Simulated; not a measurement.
## Nudged elastic band of SnPH$_{7}$

System: SnPH$_{7}$.
Method: RKS PBE0-D4/def2-SVP.

It belongs to a series of runs on one base structure; here: band between the two ends. Figures and captions count atoms from 1; the log counts them from 0 in places.

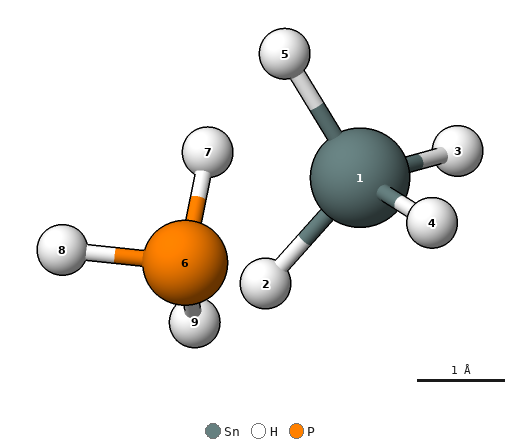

*The input geometry (ball-and-stick view, seen at a tilt; atoms are numbered from 1 in the order of the input). Sticks mark near contacts.*

Bond lengths as drawn: H–P 1.43 Å and H–Sn 1.71 Å.

**Input file**
```yaml
crystal:
  periodic: [false, false, false]
  atoms:
    - { symbol: Sn, position_ang: [0.514467, -0.07919, -0.184629] }
    - { symbol: H, position_ang: [0.849427, -0.151264, 1.491773] }
    - { symbol: H, position_ang: [1.972527, 0.143635, -1.051562] }
    - { symbol: H, position_ang: [-0.543251, 1.229634, -0.495027] }
    - { symbol: H, position_ang: [-0.227912, -1.539225, -0.679299] }
    - { symbol: P, position_ang: [-3.443321, 0.209725, 1.546848] }
    - { symbol: H, position_ang: [-2.964188, -0.628363, 0.493555] }
    - { symbol: H, position_ang: [-3.720715, -0.899029, 2.404466] }
    - { symbol: H, position_ang: [-2.137536, 0.401978, 2.094077] }
basis:
  gaussian: { orbitals: def2-SVP }
hamiltonian:
  xc: pbe0
  dispersion: d4
neb:
  order_check: false
  images: 5
  f_tol: 0.05
  max_iterations: 60
  final_atoms:
    - { symbol: Sn, position_ang: [-0.59551882, -0.18941325, -0.63063986] }
    - { symbol: H, position_ang: [0.1732349, 0.36312063, 3.4193687] }
    - { symbol: H, position_ang: [0.88535989, -0.02925777, 0.21420752] }
    - { symbol: H, position_ang: [-0.72973431, 1.06104256, -1.79399634] }
    - { symbol: H, position_ang: [-0.64253554, -1.71121379, -1.42027935] }
    - { symbol: P, position_ang: [-2.48494409, 0.08520422, 1.01838714] }
    - { symbol: H, position_ang: [-3.47522554, -0.31454058, 0.06650249] }
    - { symbol: H, position_ang: [-2.33489774, -1.23974481, 1.53381093] }
    - { symbol: H, position_ang: [-0.49624076, 0.66270378, 3.21284077] }
  initial_path:
    images:
      - { positions_ang: [[0.514467, -0.07919, -0.184629], [0.849427, -0.151264, 1.491773], [1.972527, 0.143635, -1.051562], [-0.543251, 1.229634, -0.495027], [-0.227912, -1.539225, -0.679299], [-3.443321, 0.209725, 1.546848], [-2.964188, -0.628363, 0.493555], [-3.720715, -0.899029, 2.404466], [-2.137536, 0.401978, 2.094077]] }
      - { positions_ang: [[0.3415803, -0.04960985, -0.12471957], [0.56771862, -0.09529022, 1.68953864], [1.8597319, 0.10421191, -0.89804862], [-0.64263487, 1.29255788, -0.52525023], [-0.42213584, -1.49982038, -0.64492153], [-3.16877393, 0.13452299, 1.32327498], [-3.10268698, -0.72296296, 0.35535486], [-3.36692442, -0.74554972, 2.34669286], [-1.76637678, 0.26984135, 2.09828059]] }
      - { positions_ang: [[0.16869361, -0.0200297, -0.06481015], [0.28601024, -0.03931644, 1.88730429], [1.7469368, 0.06478881, -0.74453523], [-0.74201873, 1.35548175, -0.55547346], [-0.61635968, -1.46041575, -0.61054406], [-2.89422686, 0.05932098, 1.09970197], [-3.24118596, -0.81756292, 0.21715473], [-3.01313385, -0.59207044, 2.28891973], [-1.39521756, 0.13770471, 2.10248419]] }
      - { positions_ang: [[-0.00419309, 0.00955044, -0.00490072], [0.00430186, 0.01665734, 2.08506993], [1.63414171, 0.02536572, -0.59102185], [-0.8414026, 1.41840563, -0.58569669], [-0.81058352, -1.42101113, -0.57616659], [-2.61967979, -0.01588103, 0.87612895], [-3.37968495, -0.91216288, 0.07895459], [-2.65934327, -0.43859116, 2.23114659], [-1.02405835, 0.00556806, 2.10668778]] }
      - { positions_ang: [[-0.20130167, -0.05677079, -0.21348043], [0.06061287, 0.13214511, 2.52983619], [1.38454777, 0.00715789, -0.32261206], [-0.80417983, 1.29928461, -0.98846324], [-0.75456753, -1.51774535, -0.85753751], [-2.57476789, 0.01781405, 0.92354835], [-3.41153181, -0.71295544, 0.07480389], [-2.55119476, -0.70564237, 1.99870137], [-0.84811915, 0.2246133, 2.47540545]] }
      - { positions_ang: [[-0.39841024, -0.12309202, -0.42206015], [0.11692388, 0.24763287, 2.97460245], [1.13495383, -0.01104994, -0.05420227], [-0.76695707, 1.18016358, -1.39122979], [-0.69855154, -1.61447957, -1.13890843], [-2.52985599, 0.05150913, 0.97096774], [-3.44337867, -0.51374801, 0.07065319], [-2.44304625, -0.97269359, 1.76625615], [-0.67217996, 0.44365854, 2.84412311]] }
      - { positions_ang: [[-0.59551882, -0.18941325, -0.63063986], [0.1732349, 0.36312063, 3.4193687], [0.88535989, -0.02925777, 0.21420752], [-0.72973431, 1.06104256, -1.79399634], [-0.64253554, -1.71121379, -1.42027935], [-2.48494409, 0.08520422, 1.01838714], [-3.47522554, -0.31454058, 0.06650249], [-2.33489774, -1.23974481, 1.53381093], [-0.49624076, 0.66270378, 3.21284077]] }
```

Launch command:
```bash
dft run input.yaml --threads 1 --pin off --max-ram 2048MiB --backend cpu --events-out ev --progress --plain --runs-dir out
```

**The program's output**
```
Engine: dft, x86_64-unknown-linux-gnu
Functional definition: PBE0
  parameter a = 0.25
  parameter kappa = 0.804
  parameter beta = 0.06672455060314922
  exchange = (1 - a)*pbe_x(kappa = kappa, mu = beta*pi^2/3) + a*exact_x
  correlation = pbe_c(beta = beta)
929 factors; integrals over basis functions are off by at most 3.6e-4 eV
mean field evaluation 1: about -15225.8102 eV, gradient 1.0e1 eV
mean field evaluation 2: about -15226.0572 eV, gradient 5.5e0 eV
mean field evaluation 4: about -15226.1397 eV, gradient 1.5e-1 eV
mean field evaluation 8: about -15226.1377 eV, gradient 9.1e-4 eV
mean field -15226.13774755 eV, -559.5502415756 hartree, gradient 4.1e-5 eV, S^2 0.000000; 0 other end points of the search recorded, 0 dependent functions left out
the calculation of the forces begins
reference -15226.13777878 eV, -559.5502427231 hartree; 22, 22 occupied and 57, 57 virtual orbitals, 929 factors
932 factors; integrals over basis functions are off by at most 4.8e-4 eV
mean field evaluation 16: about -15226.2456 eV, gradient 2.2e-1 eV
mean field -15226.24288256 eV, -559.5541052159 hartree, gradient 2.1e-5 eV, S^2 0.000000; 0 other end points of the search recorded, 0 dependent functions left out
[... from here on the field's lines of each further geometry are left out, up to the last ...]
NEB iter   1: max|band force component| = 5.311e0 eV/Å  barrier→ = 4.6127 eV  barrier← = 4.7392 eV  Δτ_max = 0.2000 Å  (181 SCF iters)
NEB iter   2: max|band force component| = 3.669e0 eV/Å  barrier→ = 3.5342 eV  barrier← = 3.6607 eV  Δτ_max = 0.2000 Å  (134 SCF iters)
NEB iter   3: max|band force component| = 3.085e0 eV/Å  barrier→ = 2.9022 eV  barrier← = 3.0287 eV  Δτ_max = 0.2000 Å  (122 SCF iters)
NEB iter   4: max|band force component| = 1.356e0 eV/Å  barrier→ = 2.1014 eV  barrier← = 2.2278 eV  CI = image 3  Δτ_max = 0.1992 Å  (117 SCF iters)
NEB iter   5: max|band force component| = 1.981e0 eV/Å  barrier→ = 1.8339 eV  barrier← = 1.9603 eV  CI = image 3  Δτ_max = 0.1982 Å  (114 SCF iters)
NEB iter   6: max|band force component| = 2.497e0 eV/Å  barrier→ = 2.3630 eV  barrier← = 2.4894 eV  CI = image 3  Δτ_max = 0.1989 Å  (113 SCF iters)
NEB iter   7: max|band force component| = 1.905e0 eV/Å  barrier→ = 2.7603 eV  barrier← = 2.8867 eV  CI = image 3  Δτ_max = 0.2000 Å  (118 SCF iters)
NEB iter   8: max|band force component| = 1.145e0 eV/Å  barrier→ = 2.8993 eV  barrier← = 3.0258 eV  CI = image 3  Δτ_max = 0.1772 Å  (117 SCF iters)
NEB iter   9: max|band force component| = 1.330e0 eV/Å  barrier→ = 2.8266 eV  barrier← = 2.9530 eV  CI = image 3  Δτ_max = 0.0883 Å  (114 SCF iters)
NEB iter  10: max|band force component| = 4.656e-1 eV/Å  barrier→ = 2.8137 eV  barrier← = 2.9402 eV  CI = image 3  Δτ_max = 0.0901 Å  (110 SCF iters)
NEB iter  11: max|band force component| = 1.905e-1 eV/Å  barrier→ = 2.8193 eV  barrier← = 2.9458 eV  CI = image 3  Δτ_max = 0.0701 Å  (110 SCF iters)
NEB iter  12: max|band force component| = 1.755e-1 eV/Å  barrier→ = 2.8150 eV  barrier← = 2.9414 eV  CI = image 3  Δτ_max = 0.0353 Å  (107 SCF iters)
NEB iter  13: max|band force component| = 1.428e-1 eV/Å  barrier→ = 2.8080 eV  barrier← = 2.9345 eV  CI = image 3  Δτ_max = 0.0353 Å  (107 SCF iters)
NEB iter  14: max|band force component| = 1.044e-1 eV/Å  barrier→ = 2.8016 eV  barrier← = 2.9281 eV  CI = image 3  Δτ_max = 0.0707 Å  (107 SCF iters)
NEB iter  15: max|band force component| = 9.536e-2 eV/Å  barrier→ = 2.7887 eV  barrier← = 2.9151 eV  CI = image 3  Δτ_max = 0.0708 Å  (105 SCF iters)
NEB iter  16: max|band force component| = 1.342e-1 eV/Å  barrier→ = 2.7755 eV  barrier← = 2.9019 eV  CI = image 3  Δτ_max = 0.0704 Å  (105 SCF iters)
NEB iter  17: max|band force component| = 1.670e-1 eV/Å  barrier→ = 2.7622 eV  barrier← = 2.8887 eV  CI = image 3  Δτ_max = 0.0702 Å  (104 SCF iters)
NEB iter  18: max|band force component| = 1.829e-1 eV/Å  barrier→ = 2.7491 eV  barrier← = 2.8756 eV  CI = image 3  Δτ_max = 0.1392 Å  (104 SCF iters)
NEB iter  19: max|band force component| = 2.104e-1 eV/Å  barrier→ = 2.7246 eV  barrier← = 2.8511 eV  CI = image 3  Δτ_max = 0.1404 Å  (110 SCF iters)
NEB iter  20: max|band force component| = 2.059e-1 eV/Å  barrier→ = 2.7033 eV  barrier← = 2.8298 eV  CI = image 3  Δτ_max = 0.1405 Å  (108 SCF iters)
NEB iter  21: max|band force component| = 1.932e-1 eV/Å  barrier→ = 2.6858 eV  barrier← = 2.8123 eV  CI = image 3  Δτ_max = 0.1404 Å  (109 SCF iters)
NEB iter  22: max|band force component| = 1.562e-1 eV/Å  barrier→ = 2.6722 eV  barrier← = 2.7987 eV  CI = image 3  Δτ_max = 0.1985 Å  (108 SCF iters)
NEB iter  23: max|band force component| = 1.410e-1 eV/Å  barrier→ = 2.6619 eV  barrier← = 2.7884 eV  CI = image 3  Δτ_max = 0.1962 Å  (112 SCF iters)
NEB iter  24: max|band force component| = 1.008e-1 eV/Å  barrier→ = 2.6599 eV  barrier← = 2.7864 eV  CI = image 3  Δτ_max = 0.1215 Å  (107 SCF iters)
NEB iter  25: max|band force component| = 7.970e-2 eV/Å  barrier→ = 2.6565 eV  barrier← = 2.7830 eV  CI = image 3  Δτ_max = 0.0850 Å  (107 SCF iters)
NEB iter  26: max|band force component| = 7.676e-2 eV/Å  barrier→ = 2.6558 eV  barrier← = 2.7823 eV  CI = image 3  Δτ_max = 0.0898 Å  (106 SCF iters)
NEB iter  27: max|band force component| = 6.239e-2 eV/Å  barrier→ = 2.6557 eV  barrier← = 2.7822 eV  CI = image 3  Δτ_max = 0.1365 Å  (105 SCF iters)
the calculation of the forces begins
reference -15226.21667272 eV, -559.5531420222 hartree; 22, 22 occupied and 57, 57 virtual orbitals, 927 factors
931 factors; integrals over basis functions are off by at most 7.9e-4 eV
mean field evaluation 928: about -15223.4481 eV, gradient 2.3e-4 eV
mean field -15223.44810754 eV, -559.4513991285 hartree, gradient 2.1e-5 eV, S^2 0.000000; 1 other end points of the search recorded, 0 dependent functions left out
the calculation of the forces begins
reference -15223.44813703 eV, -559.4514002119 hartree; 22, 22 occupied and 57, 57 virtual orbitals, 931 factors
NEB iter  28: max|band force component| = 3.966e-2 eV/Å  barrier→ = 2.6557 eV  barrier← = 2.7821 eV  CI = image 3  Δτ_max = 0.0000 Å  (216 SCF iters)
```

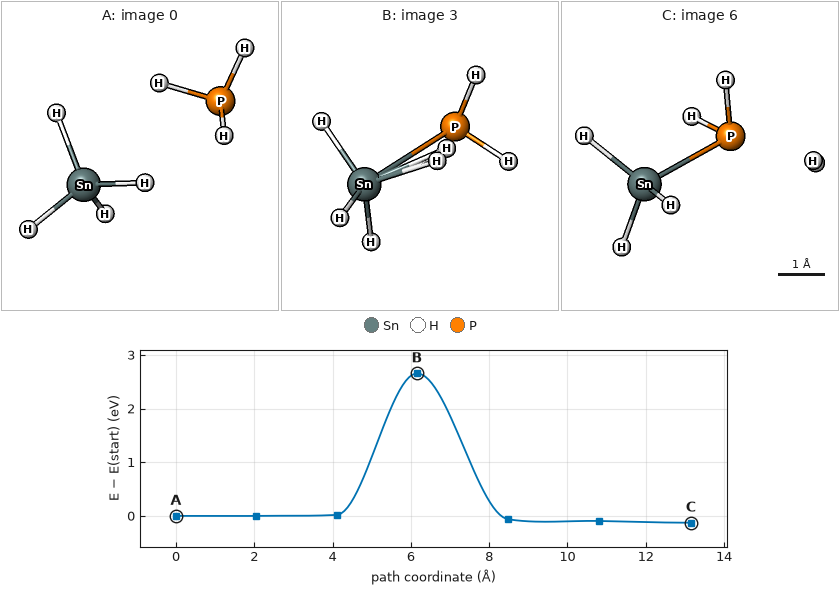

*Images of the last band (counted from 0; ball-and-stick, seen at a tilt) above the energy along the path; the line is a cubic interpolation that uses the forces.*

The highest image is number 3, 2.656 eV above the start and 2.782 eV above the end (the climbing image); the end lies 0.126 eV below the start. The path is 13.15 Å long. The band converged in 28 iterations.

```
Total energy: -15223.59527338 eV, -559.4568073734 hartree
Atom 0 at    -0.144590     0.104439    -0.169580 Å, force    -0.005624     0.006035     0.000294 eV/Å
Atom 1 at    -0.143984    -0.643500     1.710384 Å, force    -0.003283     0.004784    -0.000350 eV/Å
Atom 2 at     1.585229     0.116922     0.045128 Å, force     0.002925    -0.001608     0.000224 eV/Å
Atom 3 at    -0.606175     1.734388    -0.414847 Å, force     0.003187    -0.005645     0.003233 eV/Å
Atom 4 at    -0.543415    -1.142398    -1.260161 Å, force    -0.001579    -0.001820    -0.002754 eV/Å
Atom 5 at    -2.889871    -0.149199     0.791427 Å, force    -0.001897     0.004426    -0.000932 eV/Å
Atom 6 at    -2.964361    -1.428027     1.428022 Å, force     0.000125    -0.002598     0.001968 eV/Å
Atom 7 at    -2.885950     0.582111     2.020650 Å, force     0.000329    -0.004213    -0.003038 eV/Å
Atom 8 at    -1.107386    -0.486834     1.469178 Å, force     0.005817     0.000639     0.001355 eV/Å
Dipole moment:     0.490357     0.018860    -0.106007 e Å
this run last wrote the band of iteration 28 to [file]
```

**The last band as extended XYZ (Å, eV, eV/Å)**
```
9
Properties=species:S:1:pos:R:3:forces:R:3 image=0 energy=-15226.25089
Sn    0.5145   -0.0792   -0.1846    0.0012   0.0009  -0.0014
H     0.8494   -0.1513    1.4918    0.0002  -0.0006  -0.0004
H     1.9725    0.1436   -1.0516    0.0012  -0.0007   0.0011
H    -0.5433    1.2296   -0.4950    0.0006  -0.0019  -0.0012
H    -0.2279   -1.5392   -0.6793   -0.0010   0.0005   0.0004
P    -3.4433    0.2097    1.5468   -0.0012  -0.0068   0.0066
H    -2.9642   -0.6284    0.4936   -0.0009   0.0027  -0.0011
H    -3.7207   -0.8990    2.4045    0.0029   0.0021  -0.0044
H    -2.1375    0.4020    2.0941   -0.0030   0.0039   0.0002
9
Properties=species:S:1:pos:R:3:forces:R:3 image=1 energy=-15226.25016
Sn    0.5526   -0.0256   -0.1562   -0.0030  -0.0016   0.0055
H     0.6301   -0.6173    1.4470    0.0001   0.0001  -0.0011
H     2.1282    0.0395   -0.8202    0.0005  -0.0020  -0.0005
H    -0.1276    1.5448   -0.1512    0.0019  -0.0018   0.0019
H    -0.4253   -1.0632   -1.1018   -0.0026  -0.0007   0.0034
P    -3.6542   -0.1391    1.4450   -0.0113   0.0089   0.0081
H    -3.0694   -1.3839    1.0610    0.0159  -0.0076  -0.0115
H    -3.2442   -0.2775    2.8060    0.0091  -0.0027   0.0030
H    -2.4906    0.6103    1.0906   -0.0107   0.0075  -0.0087
9
Properties=species:S:1:pos:R:3:forces:R:3 image=2 energy=-15226.23187
Sn    0.5262    0.1232   -0.2147    0.0217   0.0054   0.0151
H     0.5308   -0.5189    1.3747    0.0289   0.0127  -0.0264
H     2.1445    0.3173   -0.7320    0.0263   0.0101  -0.0297
H    -0.2679    1.6388   -0.2091    0.0135  -0.0138   0.0044
H    -0.2949   -0.9567   -1.2549    0.0077  -0.0026  -0.0024
P    -3.1688   -0.3018    1.1105    0.0104  -0.0032   0.0335
H    -3.6880   -1.5299    1.6203   -0.0298  -0.0073  -0.0001
H    -3.6023    0.4502    2.2436   -0.0368   0.0094   0.0000
H    -1.8800   -0.5343    1.6819   -0.0419  -0.0106   0.0056
9
Properties=species:S:1:pos:R:3:forces:R:3 image=3 energy=-15223.59524
Sn   -0.1446    0.1044   -0.1696   -0.0056   0.0060   0.0003
H    -0.1440   -0.6435    1.7104   -0.0033   0.0048  -0.0003
H     1.5852    0.1169    0.0451    0.0029  -0.0016   0.0002
H    -0.6062    1.7344   -0.4148    0.0032  -0.0056   0.0032
H    -0.5434   -1.1424   -1.2602   -0.0016  -0.0018  -0.0028
P    -2.8899   -0.1492    0.7914   -0.0019   0.0044  -0.0009
H    -2.9644   -1.4280    1.4280    0.0001  -0.0026   0.0020
H    -2.8859    0.5821    2.0206    0.0003  -0.0042  -0.0030
H    -1.1074   -0.4868    1.4692    0.0058   0.0006   0.0014
9
Properties=species:S:1:pos:R:3:forces:R:3 image=4 energy=-15226.31363
Sn   -0.6195    0.1435   -0.5643   -0.0465   0.0053  -0.0227
H     0.0619   -0.8436    2.7469    0.0125  -0.0214   0.0701
H     0.7482    0.2865    0.4603   -0.0772   0.0030   0.0256
H    -0.7089    1.5432   -1.5447    0.0061   0.0089  -0.0618
H    -0.4383   -1.2572   -1.5328    0.0030   0.0082  -0.0414
P    -2.8906   -0.0614    0.5337    0.0070  -0.0096  -0.0450
H    -2.5660   -1.2210    1.3038    0.0312   0.0129  -0.0185
H    -2.6080    0.8369    1.6069    0.0395   0.0230   0.0160
H    -0.6793   -0.7389    2.6104    0.0244  -0.0303   0.0777
9
Properties=species:S:1:pos:R:3:forces:R:3 image=5 energy=-15226.34553
Sn   -0.6949    0.0335   -0.6974   -0.0262   0.0103   0.0059
H     0.2837   -0.3166    3.0618    0.0111   0.0057  -0.0133
H     0.5468    0.6979    0.2801    0.0001   0.0023  -0.0158
H    -0.7603    0.8780   -2.1869    0.0092  -0.0106   0.0021
H    -0.3650   -1.6225   -0.9998    0.0081   0.0108   0.0108
P    -2.8960    0.3460    0.5059    0.0397   0.0006  -0.0125
H    -3.3207   -0.9904    0.2288   -0.0202   0.0047  -0.0036
H    -2.3180   -0.0212    1.7601   -0.0123  -0.0190   0.0179
H    -0.1761   -0.3169    3.6676   -0.0095  -0.0047   0.0085
9
Properties=species:S:1:pos:R:3:forces:R:3 image=6 energy=-15226.37737
Sn   -0.5955   -0.1894   -0.6306   -0.0031   0.0004   0.0019
H     0.1732    0.3631    3.4194   -0.0040   0.0049   0.0008
H     0.8854   -0.0293    0.2142   -0.0038  -0.0014  -0.0010
H    -0.7297    1.0610   -1.7940    0.0015  -0.0006   0.0011
H    -0.6425   -1.7112   -1.4203    0.0001   0.0008  -0.0009
P    -2.4849    0.0852    1.0184   -0.0032  -0.0041  -0.0111
H    -3.4752   -0.3145    0.0665    0.0054   0.0053   0.0065
H    -2.3349   -1.2397    1.5338    0.0038  -0.0013   0.0018
H    -0.4962    0.6627    3.2128    0.0033  -0.0039   0.0007
```

**Key numbers**

- outcome: converged
- barrier, forward: 2.656 eV
- barrier, backward: 2.782 eV
- hardware: 1 thread of AMD EPYC (Zen 3), 32 GiB of memory available, shared host
- wall time: 9 min
- peak memory: 0.18 GiB

**Remarks**

The order of the saddle point was not checked.
